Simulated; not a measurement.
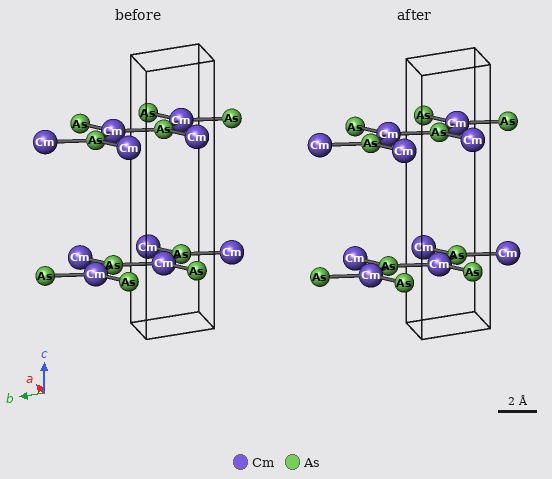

The structure of a crystal of CmAs (built on the hBN type) before (left) and after (right) a relaxation, at one scale.

The picture is a ball-and-stick view of the cell of the calculation, repeated 1 × 2 × 1 with one cell outlined, seen from a free direction.

Case: volume × 0.980.

The calculation used an electronic-structure code, DFT PBE, scalar-relativistic, plane waves, PAW. Set-up: plane-wave cutoff 420 eV; k-point mesh 8 × 8 × 4; occupations gaussian; smearing width 0.05 eV; collinear spin; cell relaxed at fixed volume; force threshold 0.01 eV/Å; at most 40 steps.

> Summarise the run.

No atom moves by more than 0.005 Å relative to the cell. The drawn cell changes at constant volume: a = b 4.776 → 4.812 Å (+0.7 %), c 14.645 → 14.429 Å (−1.5 %). Near-neighbour distances that change, for instance: As–Cm 2.758 → 2.778 Å. The space group stays P6_3/mmc (No. 194). After 1 accepted move (2 points after the start) the energy has fallen by 2.9 meV per atom. All forces vanish by symmetry, so only the cell relaxes. Pressure: 0.44 GPa at the start and −0.02 GPa at the end. At 1 point the geometry stayed and the basis and grid were re-selected for the new cell (energy shift of less than 0.05 meV per atom at most each time). The run may lie on a higher electronic state than the lowest, so the end point isn't shown to be the ground-state structure. Cost: 73 s on 2 threads of Arm Neoverse V2 (shared host), peak memory 0.98 GiB.
